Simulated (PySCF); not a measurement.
# C4H8OSi: core binding energies at several levels of theory

Aim: compute the core binding energies of C4H8OSi (`[SiH3]OC=C1CC1`) at several levels, and see how far they spread and what each costs.

Computed with PySCF 2.14.0, with density-fitted response routines of our own, on a single molecule in the gas phase. Atoms are numbered from 0 throughout.

**1. The starting structure**

14 atoms, charge 0, multiplicity 1; geometry from: GFN2-xTB. The atoms were then displaced at random by about 0.01 Å, so the start is not that level's minimum.

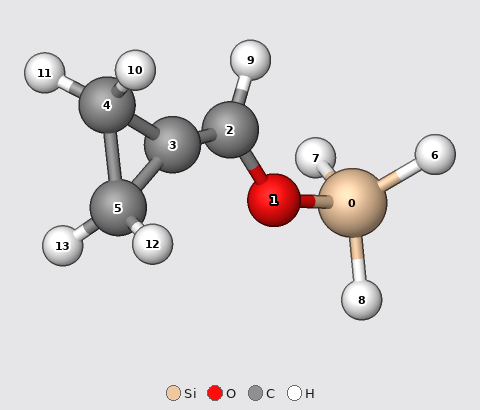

As it starts; silicon light orange, oxygen red, carbon grey, hydrogen white, atoms numbered.

**2. Relaxing the molecule at PBE0-D3(BJ)/def2-SVP**

What the job is given:

```
{"job": {"xc": "PBE0", "basis": "def2-SVP", "d3": "d3bj", "grid": 1, "shake": 0.01, "kind": "geom"}, "charge": 0, "multiplicity": 1}
Si     2.872380     0.535590     0.473970
O      1.337850     0.152920     0.026950
C      0.132280     0.243800     0.664490
C     -0.937300    -0.144690     0.119170
C     -2.423720    -0.321200     0.227580
C     -1.688000    -0.718810    -1.022610
H      3.274450    -0.183160     1.664730
H      2.960120     1.998400     0.765780
H      3.557200     0.174890    -0.717390
H      0.176620     0.659240     1.684730
H     -2.810390    -1.093000     0.897070
H     -3.041670     0.567030     0.212840
H     -1.591380    -1.767510    -1.237260
H     -1.825600    -0.118590    -1.902200
```

Launch:

```bash
OMP_NUM_THREADS=1 python probes_run.py task.json out
```

The driver reads the jobs from task.json and runs them one after another.

Output:

```text
step   0  E = -521.24684048  max force = 0.105732
step   1  E = -521.25842418  max force = 0.015281
step   2  E = -521.25836733  max force = 0.010328
step   3  E = -521.25905116  max force = 0.005103
step   4  E = -521.25913909  max force = 0.001926
step   5  E = -521.25919709  max force = 0.000721
step   6  E = -521.25920079  max force = 0.000354
optimisation converged
```

Wall time 72 s (1 thread of Arm Neoverse N1, shared host); peak memory 0.52 GiB.

The steps of the relaxation: (the energy doesn't fall at every step)

```csv
step,energy from step 0 (eV),largest force component (eV/Å)
0,0.0000,5.4370
1,-0.3152,0.7858
2,-0.3137,0.5311
3,-0.3323,0.2624
4,-0.3347,0.0990
5,-0.3362,0.0371
6,-0.3363,0.0182
```

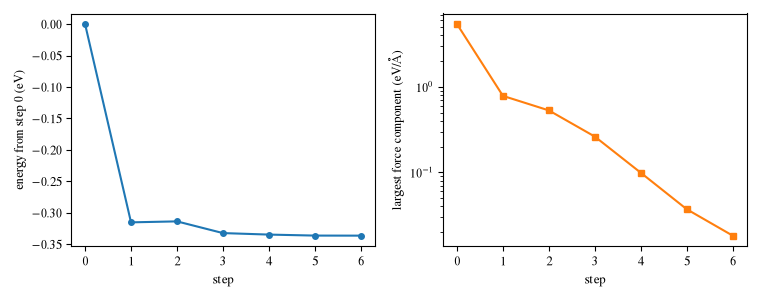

Energy and largest force along the relaxation.

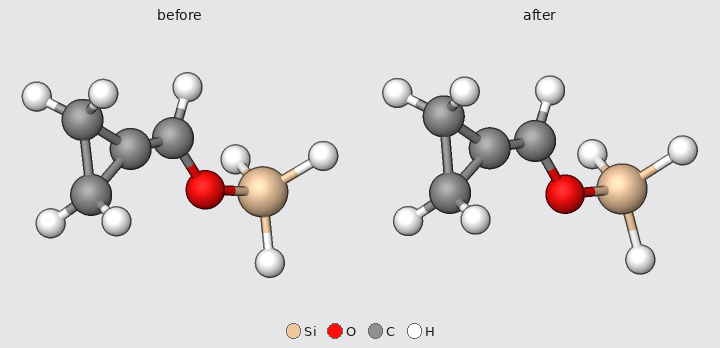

Before and after, at one scale.

Distances of close pairs at the start and the end, largest changes first:

```
  bond  before (Å)  after (Å)  change (Å)
Si0–H8       1.421      1.486      +0.065
 C2–C3       1.262      1.324      +0.062
Si0–H6       1.448      1.495      +0.047
 C3–C4       1.501      1.461      -0.040
Si0–O1       1.643      1.674      +0.031
 C3–C5       1.482      1.459      -0.023
C5–H13       1.074      1.096      +0.022
 C4–C5       1.504      1.526      +0.022
```

The final coordinates are the input of the step that follows.

```
                         at the end point                 value
  point group (found at 0.08 Å tolerance)                    Cs
rotational constants (GHz, main isotopes)  13.383, 1.135, 1.075
                        dipole moment (D)                  0.76
```

**3. Core holes by ΔSCF: SCAN, X2C**

What the job is given:

```
{"job": {"kind": "xps"}, "charge": 0, "multiplicity": 1}
Si     2.562329     0.552561     0.639930
O      1.060053     0.081080     0.070832
C     -0.107076     0.183661     0.755992
C     -1.269821    -0.190357     0.246027
C     -2.713905    -0.327916     0.421280
C     -2.023230    -0.742418    -0.874862
H      2.914448    -0.203005     1.881011
H      2.572104     2.014656     0.951297
H      3.523486     0.244518    -0.450078
H     -0.049023     0.596893     1.772559
H     -3.095600    -1.121865     1.073841
H     -3.338683     0.572802     0.404023
H     -1.935004    -1.813362    -1.090789
H     -2.176677    -0.118071    -1.762582
```

With the program's defaults for keys left out, this is: delta-SCF UKS SCAN, pcX-2 on the ionised atom, pcseg-1 elsewhere, spin-free X2C.

Output:

```text
ground state, core basis on atom 0 (Si), 170 functions
  cycle   1  E = -522.41472499  |g| = 6.46e-01
  cycle   2  E = -522.21513549  |g| = 1.18e+00
  cycle   3  E = -522.50019222  |g| = 1.43e-01
  cycle   4  E = -522.50287619  |g| = 8.57e-02
  cycle   5  E = -522.50456808  |g| = 3.29e-02
  cycle   6  E = -522.50485494  |g| = 7.64e-03
  cycle   7  E = -522.50486902  |g| = 1.01e-03
  cycle   8  E = -522.50486954  |g| = 7.31e-04
  cycle   9  E = -522.50487072  |g| = 1.11e-04
  E(ground) = -522.50625995 Eh
hole in Si 1s of atom 0
  cycle   1  E = -453.55302281  |g| = 4.35e+00
  cycle   2  E = -450.98296954  |g| = 2.78e+00
  cycle   3  E = -435.44798190  |g| = 4.69e+00
  cycle   4  E = -454.25913120  |g| = 7.26e-01
  cycle   5  E = -454.51418783  |g| = 4.74e-01
  cycle   6  E = -454.58200845  |g| = 2.21e-01
  cycle   7  E = -454.60227434  |g| = 5.93e-02
  cycle   8  E = -454.60410942  |g| = 1.86e-02
  cycle   9  E = -454.60425173  |g| = 1.17e-02
  cycle  10  E = -454.60432366  |g| = 2.40e-03
  cycle  11  E = -454.60432691  |g| = 1.04e-03
  cycle  12  E = -454.60432721  |g| = 2.62e-04
  E(ion) = -454.61335190 Eh   <S^2> = 0.7523   hole on atom = 1.000   binding energy = 1847.460 eV
hole in Si 2p of atom 0
  cycle   1  E = -518.21361075  |g| = 1.23e+00
  cycle   2  E = -515.97912805  |g| = 1.81e+00
  cycle   3  E = -517.98896894  |g| = 9.22e-01
  cycle   4  E = -518.48106771  |g| = 2.99e-01
  cycle   5  E = -518.50305488  |g| = 2.49e-01
  cycle   6  E = -518.53058776  |g| = 5.31e-02
  cycle   7  E = -518.53169802  |g| = 2.14e-02
  cycle   8  E = -518.53189368  |g| = 6.89e-03
  cycle   9  E = -518.53191941  |g| = 1.10e-03
  cycle  10  E = -518.53191921  |g| = 6.29e-04
  cycle  11  E = -518.53191940  |g| = 1.80e-04
  E(ion) = -518.54418976 Eh   <S^2> = 0.7516   hole on atom = 1.002   binding energy = 107.813 eV
  2p3/2 = 107.565 eV   2p1/2 = 108.190 eV
ground state, core basis on atom 1 (O), 159 functions
  cycle   1  E = -522.43816587  |g| = 1.03e-01
  cycle   2  E = -522.43634503  |g| = 1.07e-01
  cycle   3  E = -522.43763131  |g| = 7.12e-02
  cycle   4  E = -522.43866892  |g| = 1.44e-02
  cycle   5  E = -522.43871724  |g| = 3.36e-03
  cycle   6  E = -522.43872160  |g| = 3.62e-04
  E(ground) = -522.47924441 Eh
hole in O 1s of atom 1
  cycle   1  E = -501.81967546  |g| = 2.23e+00
  cycle   2  E = -500.76651251  |g| = 2.49e+00
  cycle   3  E = -502.31357247  |g| = 7.93e-01
  cycle   4  E = -502.44772199  |g| = 6.26e-01
  cycle   5  E = -502.65663221  |g| = 7.52e-02
  cycle   6  E = -502.65820467  |g| = 3.19e-02
  cycle   7  E = -502.65867061  |g| = 1.10e-02
  cycle   8  E = -502.65873338  |g| = 2.01e-03
  cycle   9  E = -502.65873528  |g| = 9.01e-04
  cycle  10  E = -502.65873720  |g| = 4.19e-04
  E(ion) = -502.69938818 Eh   <S^2> = 0.7624   hole on atom = 1.000   binding energy = 538.237 eV
ground state, core basis on atom 2 (C), 159 functions
  cycle   1  E = -522.40723568  |g| = 1.04e-01
  cycle   2  E = -522.40253544  |g| = 1.77e-01
  cycle   3  E = -522.40841011  |g| = 2.86e-02
  cycle   4  E = -522.40846796  |g| = 2.41e-02
  cycle   5  E = -522.40862097  |g| = 1.40e-03
  cycle   6  E = -522.40862065  |g| = 4.14e-04
  E(ground) = -522.45170793 Eh
hole in C 1s of atom 2
  cycle   1  E = -511.10554402  |g| = 1.51e+00
  cycle   2  E = -509.73715474  |g| = 2.23e+00
  cycle   3  E = -511.56666677  |g| = 4.89e-01
  cycle   4  E = -511.59721512  |g| = 4.26e-01
  cycle   5  E = -511.68026500  |g| = 1.25e-01
  cycle   6  E = -511.68626492  |g| = 4.01e-02
  cycle   7  E = -511.68705812  |g| = 8.76e-03
  cycle   8  E = -511.68715339  |g| = 4.33e-03
  cycle   9  E = -511.68719150  |g| = 3.62e-03
  cycle  10  E = -511.68721062  |g| = 1.76e-03
  cycle  11  E = -511.68721622  |g| = 9.10e-04
  cycle  12  E = -511.68721647  |g| = 3.30e-04
  E(ion) = -511.72918328 Eh   <S^2> = 0.8021   hole on atom = 1.000   binding energy = 291.775 eV
ground state, core basis on atom 3 (C), 159 functions
  cycle   1  E = -522.40822006  |g| = 6.08e-02
  cycle   2  E = -522.40781466  |g| = 4.62e-02
  cycle   3  E = -522.40782805  |g| = 4.56e-02
  cycle   4  E = -522.40835913  |g| = 9.70e-03
  cycle   5  E = -522.40837892  |g| = 1.67e-03
  cycle   6  E = -522.40837910  |g| = 3.87e-04
  E(ground) = -522.45228628 Eh
hole in C 1s of atom 3
  cycle   1  E = -511.16347605  |g| = 1.53e+00
  cycle   2  E = -509.95495160  |g| = 2.16e+00
  cycle   3  E = -511.61907304  |g| = 5.67e-01
  cycle   4  E = -511.65708380  |g| = 4.95e-01
  cycle   5  E = -511.75128828  |g| = 9.13e-02
  cycle   6  E = -511.75460207  |g| = 1.98e-02
  cycle   7  E = -511.75476442  |g| = 1.52e-02
  cycle   8  E = -511.75490963  |g| = 4.72e-03
  cycle   9  E = -511.75494264  |g| = 3.67e-03
  cycle  10  E = -511.75496066  |g| = 1.38e-03
  cycle  11  E = -511.75496164  |g| = 6.01e-04
  cycle  12  E = -511.75496155  |g| = 2.83e-04
  E(ion) = -511.79818512 Eh   <S^2> = 0.7987   hole on atom = 1.000   binding energy = 289.913 eV
ground state, core basis on atom 4 (C), 159 functions
  cycle   1  E = -522.40616576  |g| = 5.82e-02
  cycle   2  E = -522.40594846  |g| = 3.42e-02
  cycle   3  E = -522.40577513  |g| = 4.25e-02
  cycle   4  E = -522.40623470  |g| = 8.77e-03
  cycle   5  E = -522.40625358  |g| = 7.90e-04
  cycle   6  E = -522.40625335  |g| = 2.87e-04
  E(ground) = -522.44931911 Eh
hole in C 1s of atom 4
  cycle   1  E = -511.15126654  |g| = 1.51e+00
  cycle   2  E = -510.29988531  |g| = 1.93e+00
  cycle   3  E = -511.61312530  |g| = 4.86e-01
  cycle   4  E = -511.63785579  |g| = 4.24e-01
  cycle   5  E = -511.72023378  |g| = 8.95e-02
  cycle   6  E = -511.72291058  |g| = 3.51e-02
  cycle   7  E = -511.72346933  |g| = 1.15e-02
  cycle   8  E = -511.72352698  |g| = 6.33e-03
  cycle   9  E = -511.72355075  |g| = 1.54e-03
  cycle  10  E = -511.72355553  |g| = 1.01e-03
  cycle  11  E = -511.72355712  |g| = 5.89e-04
  cycle  12  E = -511.72355724  |g| = 3.53e-04
  E(ion) = -511.76582217 Eh   <S^2> = 0.7713   hole on atom = 1.000   binding energy = 290.713 eV
ground state, core basis on atom 5 (C), 159 functions
  cycle   1  E = -522.40626776  |g| = 5.75e-02
  cycle   2  E = -522.40619812  |g| = 2.37e-02
  cycle   3  E = -522.40616666  |g| = 2.62e-02
  cycle   4  E = -522.40632996  |g| = 6.12e-03
  cycle   5  E = -522.40633808  |g| = 5.44e-04
  cycle   6  E = -522.40633766  |g| = 2.02e-04
  E(ground) = -522.44939772 Eh
hole in C 1s of atom 5
  cycle   1  E = -511.15399687  |g| = 1.51e+00
  cycle   2  E = -510.29901508  |g| = 1.93e+00
  cycle   3  E = -511.62324170  |g| = 4.62e-01
  cycle   4  E = -511.65149698  |g| = 3.80e-01
  cycle   5  E = -511.72260717  |g| = 9.52e-02
  cycle   6  E = -511.72565567  |g| = 4.06e-02
  cycle   7  E = -511.72634533  |g| = 1.18e-02
  cycle   8  E = -511.72640526  |g| = 5.61e-03
  cycle   9  E = -511.72642743  |g| = 1.64e-03
  cycle  10  E = -511.72643315  |g| = 9.12e-04
  cycle  11  E = -511.72643455  |g| = 5.62e-04
  cycle  12  E = -511.72643366  |g| = 3.51e-04
  E(ion) = -511.76876991 Eh   <S^2> = 0.7718   hole on atom = 1.000   binding energy = 290.635 eV
```

It took 92 s on 1 thread of Arm Neoverse N1, shared host; peak memory 0.58 GiB.

The holes in one table. −ε is the ground-state orbital energy:

```csv
hole,stands for,environment,ΔSCF (eV; 2p as the shell's mean),−ε (eV),⟨S²⟩
Si1s on Si0,Si0,"silicon bonded to O, 3 H",1847.46,1794.1,0.752
Si2p on Si0,Si0,"silicon bonded to O, 3 H",107.77,96.8,0.752
O1s on O1,O1,"oxygen bonded to C, Si",538.24,517.1,0.762
C1s on C2,C2,alkene carbon bearing oxygen,291.77,275.2,0.802
C1s on C3,C3,β carbon of an enol-ether or enamine type C=C,289.91,273.6,0.799
C1s on C4,C4,three-membered-ring carbon,290.71,273.9,0.771
C1s on C5,C5,three-membered-ring carbon,290.63,273.8,0.772
```

With the spin-orbit splitting: Si0 2p3/2 107.57, 2p1/2 108.19 eV. The table gives each 2p level as the mean over the whole 2p shell (two parts 2p3/2, one part 2p1/2), which differs a little from the single hole in the log.

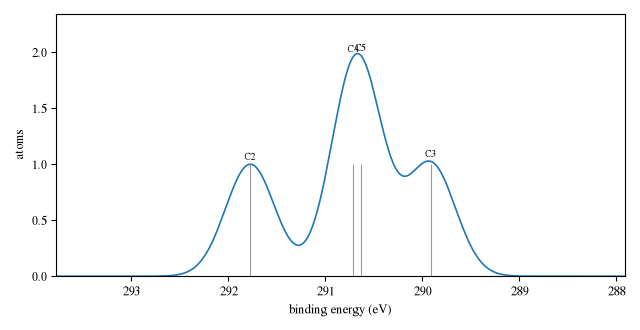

The C1s photoelectron lines, weighted by the number of atoms. Lines are broadened to a width of 0.60 eV (Gaussian).

**4. X-ray photoelectron lines: B3LYP, X2C**

The job, as its differences from that of step 3:

```diff
@@ -1,2 +1,2 @@
-{"job": {"kind": "xps"}, "charge": 0, "multiplicity": 1}
+{"job": {"kind": "xps", "xc": "B3LYP"}, "charge": 0, "multiplicity": 1}
 Si     2.562329     0.552561     0.639930
```

With the program's defaults for keys left out, this is: delta-SCF UKS B3LYP, pcX-2 on the ionised atom, pcseg-1 elsewhere, spin-free X2C.

Output:

```text
ground state, core basis on atom 0 (Si), 170 functions
  cycle   1  E = -522.54585267  |g| = 6.29e-01
  cycle   2  E = -522.40438818  |g| = 1.06e+00
  cycle   3  E = -522.62359282  |g| = 9.87e-02
  cycle   4  E = -522.62464446  |g| = 6.73e-02
  cycle   5  E = -522.62575456  |g| = 1.60e-02
  cycle   6  E = -522.62581393  |g| = 4.27e-03
  cycle   7  E = -522.62581927  |g| = 3.48e-04
  E(ground) = -522.62570043 Eh
hole in Si 1s of atom 0
  cycle   1  E = -453.71094067  |g| = 4.39e+00
  cycle   2  E = -452.40888939  |g| = 2.52e+00
  cycle   3  E = -449.55052322  |g| = 2.35e+00
  cycle   4  E = -454.63538801  |g| = 5.50e-01
  cycle   5  E = -454.66098040  |g| = 5.19e-01
  cycle   6  E = -454.77361452  |g| = 1.18e-01
  cycle   7  E = -454.78002544  |g| = 2.62e-02
  cycle   8  E = -454.78025709  |g| = 1.26e-02
  cycle   9  E = -454.78033328  |g| = 1.66e-03
  cycle  10  E = -454.78033540  |g| = 3.96e-04
  E(ion) = -454.78023496 Eh   <S^2> = 0.7518   hole on atom = 1.000   binding energy = 1846.169 eV
hole in Si 2p of atom 0
  cycle   1  E = -518.34132679  |g| = 1.22e+00
  cycle   2  E = -517.81346443  |g| = 1.35e+00
  cycle   3  E = -518.50252730  |g| = 5.18e-01
  cycle   4  E = -518.64394181  |g| = 1.97e-01
  cycle   5  E = -518.65720559  |g| = 1.11e-01
  cycle   6  E = -518.66244409  |g| = 3.71e-02
  cycle   7  E = -518.66302330  |g| = 9.04e-03
  cycle   8  E = -518.66306009  |g| = 2.20e-03
  cycle   9  E = -518.66306170  |g| = 7.10e-04
  cycle  10  E = -518.66306242  |g| = 3.04e-04
  E(ion) = -518.66296944 Eh   <S^2> = 0.7520   hole on atom = 1.002   binding energy = 107.831 eV
  2p3/2 = 107.586 eV   2p1/2 = 108.207 eV
ground state, core basis on atom 1 (O), 159 functions
  cycle   1  E = -522.58461436  |g| = 7.03e-02
  cycle   2  E = -522.58422332  |g| = 5.54e-02
  cycle   3  E = -522.58448544  |g| = 4.27e-02
  cycle   4  E = -522.58484372  |g| = 5.15e-03
  cycle   5  E = -522.58484843  |g| = 1.62e-03
  cycle   6  E = -522.58485107  |g| = 1.19e-04
  E(ground) = -522.58472553 Eh
hole in O 1s of atom 1
  cycle   1  E = -501.97998071  |g| = 2.24e+00
  cycle   2  E = -501.26960775  |g| = 2.36e+00
  cycle   3  E = -502.65050732  |g| = 5.81e-01
  cycle   4  E = -502.69609012  |g| = 4.79e-01
  cycle   5  E = -502.81316025  |g| = 4.47e-02
  cycle   6  E = -502.81374612  |g| = 1.52e-02
  cycle   7  E = -502.81385207  |g| = 4.22e-03
  cycle   8  E = -502.81386036  |g| = 7.96e-04
  cycle   9  E = -502.81386045  |g| = 3.43e-04
  E(ion) = -502.81386006 Eh   <S^2> = 0.7570   hole on atom = 1.000   binding energy = 537.993 eV
ground state, core basis on atom 2 (C), 159 functions
  cycle   1  E = -522.55568447  |g| = 7.35e-02
  cycle   2  E = -522.55442817  |g| = 1.04e-01
  cycle   3  E = -522.55631220  |g| = 1.48e-02
  cycle   4  E = -522.55633175  |g| = 9.87e-03
  cycle   5  E = -522.55635634  |g| = 1.13e-03
  cycle   6  E = -522.55635718  |g| = 2.69e-04
  E(ground) = -522.55615209 Eh
hole in C 1s of atom 2
  cycle   1  E = -511.25716435  |g| = 1.52e+00
  cycle   2  E = -510.28873873  |g| = 2.05e+00
  cycle   3  E = -511.76377863  |g| = 3.76e-01
  cycle   4  E = -511.80063485  |g| = 2.45e-01
  cycle   5  E = -511.82803405  |g| = 7.75e-02
  cycle   6  E = -511.83031677  |g| = 2.40e-02
  cycle   7  E = -511.83058106  |g| = 3.77e-03
  cycle   8  E = -511.83060911  |g| = 2.39e-03
  cycle   9  E = -511.83061849  |g| = 1.50e-03
  cycle  10  E = -511.83062621  |g| = 7.05e-04
  cycle  11  E = -511.83062663  |g| = 2.09e-04
  E(ion) = -511.83043811 Eh   <S^2> = 0.7734   hole on atom = 1.000   binding energy = 291.862 eV
ground state, core basis on atom 3 (C), 159 functions
  cycle   1  E = -522.55601692  |g| = 4.55e-02
  cycle   2  E = -522.55577064  |g| = 3.82e-02
  cycle   3  E = -522.55596164  |g| = 2.56e-02
  cycle   4  E = -522.55611817  |g| = 5.02e-03
  cycle   5  E = -522.55612311  |g| = 4.64e-04
  E(ground) = -522.55592466 Eh
hole in C 1s of atom 3
  cycle   1  E = -511.31585788  |g| = 1.53e+00
  cycle   2  E = -510.40067659  |g| = 2.03e+00
  cycle   3  E = -511.81312671  |g| = 4.57e-01
  cycle   4  E = -511.84271020  |g| = 3.79e-01
  cycle   5  E = -511.89659704  |g| = 5.93e-02
  cycle   6  E = -511.89796312  |g| = 1.13e-02
  cycle   7  E = -511.89803679  |g| = 4.76e-03
  cycle   8  E = -511.89805622  |g| = 2.21e-03
  cycle   9  E = -511.89806155  |g| = 1.16e-03
  cycle  10  E = -511.89806553  |g| = 4.76e-04
  E(ion) = -511.89793516 Eh   <S^2> = 0.7696   hole on atom = 1.000   binding energy = 290.019 eV
ground state, core basis on atom 4 (C), 159 functions
  cycle   1  E = -522.55374118  |g| = 4.32e-02
  cycle   2  E = -522.55370556  |g| = 2.00e-02
  cycle   3  E = -522.55374178  |g| = 1.54e-02
  cycle   4  E = -522.55379657  |g| = 9.47e-04
  cycle   5  E = -522.55379659  |g| = 2.77e-04
  E(ground) = -522.55367036 Eh
hole in C 1s of atom 4
  cycle   1  E = -511.30249269  |g| = 1.52e+00
  cycle   2  E = -510.66377666  |g| = 1.83e+00
  cycle   3  E = -511.81081676  |g| = 3.55e-01
  cycle   4  E = -511.83463006  |g| = 2.65e-01
  cycle   5  E = -511.86561540  |g| = 5.09e-02
  cycle   6  E = -511.86658084  |g| = 1.61e-02
  cycle   7  E = -511.86670560  |g| = 3.76e-03
  cycle   8  E = -511.86671247  |g| = 2.07e-03
  cycle   9  E = -511.86671598  |g| = 5.40e-04
  cycle  10  E = -511.86671636  |g| = 2.12e-04
  E(ion) = -511.86654655 Eh   <S^2> = 0.7607   hole on atom = 1.000   binding energy = 290.811 eV
ground state, core basis on atom 5 (C), 159 functions
  cycle   1  E = -522.55386100  |g| = 4.27e-02
  cycle   2  E = -522.55382605  |g| = 1.89e-02
  cycle   3  E = -522.55383527  |g| = 1.75e-02
  cycle   4  E = -522.55390651  |g| = 3.99e-03
  cycle   5  E = -522.55390977  |g| = 3.30e-04
  E(ground) = -522.55375715 Eh
hole in C 1s of atom 5
  cycle   1  E = -511.30493067  |g| = 1.52e+00
  cycle   2  E = -510.65677536  |g| = 1.83e+00
  cycle   3  E = -511.81671536  |g| = 3.41e-01
  cycle   4  E = -511.84330013  |g| = 2.30e-01
  cycle   5  E = -511.86822320  |g| = 5.29e-02
  cycle   6  E = -511.86928862  |g| = 1.88e-02
  cycle   7  E = -511.86943883  |g| = 4.58e-03
  cycle   8  E = -511.86944857  |g| = 1.80e-03
  cycle   9  E = -511.86945255  |g| = 5.06e-04
  cycle  10  E = -511.86945221  |g| = 1.56e-04
  E(ion) = -511.86932257 Eh   <S^2> = 0.7607   hole on atom = 1.000   binding energy = 290.738 eV
```

It took 1.9 min on 1 thread of Arm Neoverse N1, shared host; peak memory 0.64 GiB.

The holes in one table. −ε is the ground-state orbital energy:

| hole | stands for | environment | ΔSCF (eV; 2p as the shell's mean) | −ε (eV) | ⟨S²⟩ |
| --- | --- | --- | --- | --- | --- |
| Si1s on Si0 | Si0 | silicon bonded to O, 3 H | 1846.17 | 1803.6 | 0.752 |
| Si2p on Si0 | Si0 | silicon bonded to O, 3 H | 107.79 | 99.5 | 0.752 |
| O1s on O1 | O1 | oxygen bonded to C, Si | 537.99 | 521.3 | 0.757 |
| C1s on C2 | C2 | alkene carbon bearing oxygen | 291.86 | 278.6 | 0.773 |
| C1s on C3 | C3 | β carbon of an enol-ether or enamine type C=C | 290.02 | 276.9 | 0.770 |
| C1s on C4 | C4 | three-membered-ring carbon | 290.81 | 277.3 | 0.761 |
| C1s on C5 | C5 | three-membered-ring carbon | 290.74 | 277.2 | 0.761 |

With the spin-orbit splitting: Si0 2p3/2 107.59, 2p1/2 108.21 eV. The table gives each 2p level as the mean over the whole 2p shell (two parts 2p3/2, one part 2p1/2), which differs a little from the single hole in the log.

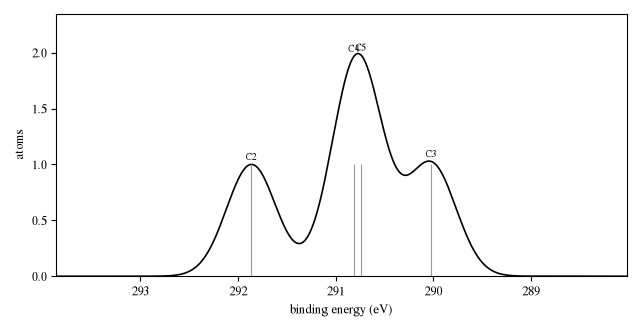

The C1s photoelectron lines, weighted by the number of atoms. Lines are broadened to a width of 0.60 eV (Gaussian).

(Continued in part 2 of 4.)
